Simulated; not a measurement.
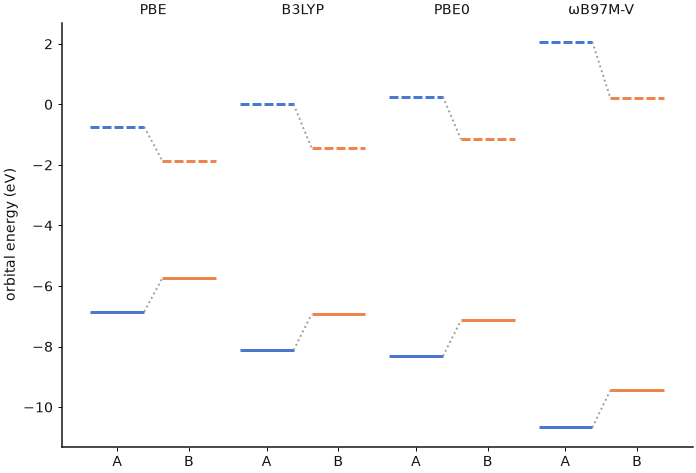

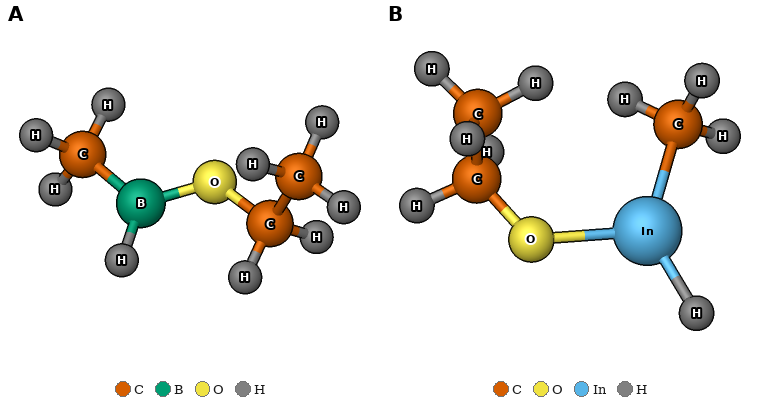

One change: A, C₃H₉BO (SMILES CBOCC), becomes B, C₃H₉InO (SMILES CC[O][InH][CH3]). CH₄B (bound through B) on O is replaced by CH₄In (bound through In). HOMO (solid) and LUMO (dashed) computed in def2-TZVPP at PBE0-D4/def2-TZVP geometries, both minima by their frequencies, gas phase. Empty levels above zero depend strongly on the basis.

What does the change do to HOMO and LUMO?

Answer. PBE: the HOMO rises by 1.10 eV, the LUMO falls by 1.11 eV, and the separation goes from 6.11 to 3.89 eV. B3LYP: the HOMO rises by 1.18 eV, the LUMO falls by 1.44 eV, and the separation goes from 8.12 to 5.50 eV. PBE0: the HOMO rises by 1.17 eV, the LUMO falls by 1.41 eV, and the separation goes from 8.57 to 5.99 eV. ωB97M-V: the HOMO rises by 1.22 eV, the LUMO falls by 1.85 eV, and the separation goes from 12.74 to 9.67 eV.

Do the functionals agree on the effect?

Answer. They agree on the direction for both levels; the HOMO shift lies between 1.10 and 1.22 eV and the LUMO shift between −1.85 and −1.11 eV, while the separations themselves differ by up to 6.6 eV between functionals.

Caveats: core potentials past krypton; spin-orbit coupling is left out, and with In it can shift these values; one conformer of each flexible molecule.
